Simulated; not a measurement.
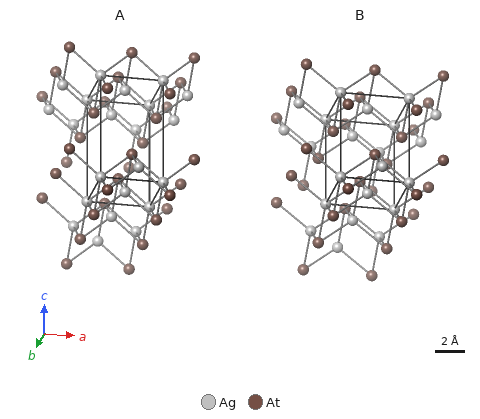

Two geometries of a crystal of AgAt (built on the AgI-type type) (coarse preliminary run), drawn at one scale. One is the start of a relaxation, the other its converged end. A ball-and-stick model of the cell of the calculation, repeated 1 × 2 × 1 with one cell outlined, seen from a free direction.

These are results of an electronic-structure code, DFT PBEsol, scalar-relativistic, plane waves, PAW, not measurements. Set-up: plane-wave cutoff 600 eV; k-point mesh 4 × 4 × 4; occupations gaussian; smearing width 0.05 eV; no spin polarisation; cell relaxed at fixed volume; force threshold 0.04 eV/Å; at most 40 steps.

Which geometry has the lower energy?

Answer. Structure A is the relaxed one. The largest moves relative to the cell, 0.39 Å, are those of At atoms. Ag stays in place. The drawn cell changes at constant volume: a = b 4.896 → 4.462 Å (−8.8 %), c 6.414 → 7.719 Å (+20.4 %). Near-neighbour distances that change, for instance: Ag–At 3.113 → 2.947 Å. Bond angles that change, for instance: At–Ag–At 103.7° → 98.4°, Ag–At–Ag 103.7° → 98.4°, Ag–At–Ag 67.5° → 64.7°. The space group stays P4/nmm (No. 129). The energy falls by 100 meV per atom in 7 accepted moves (9 points after the start). Largest force component: 0.92 eV/Å at the start, 0.018 eV/Å at the end. The pressure goes from −4.35 to −0.61 GPa. The SCF was repeated twice at an unchanged geometry on a basis and grid sized afresh for the cell, which shifted the energy by 6.1 meV per atom at most. The run took about 5 core-minutes on a shared host.

Limits of the set-up: the cutoff lies below the recommended one.
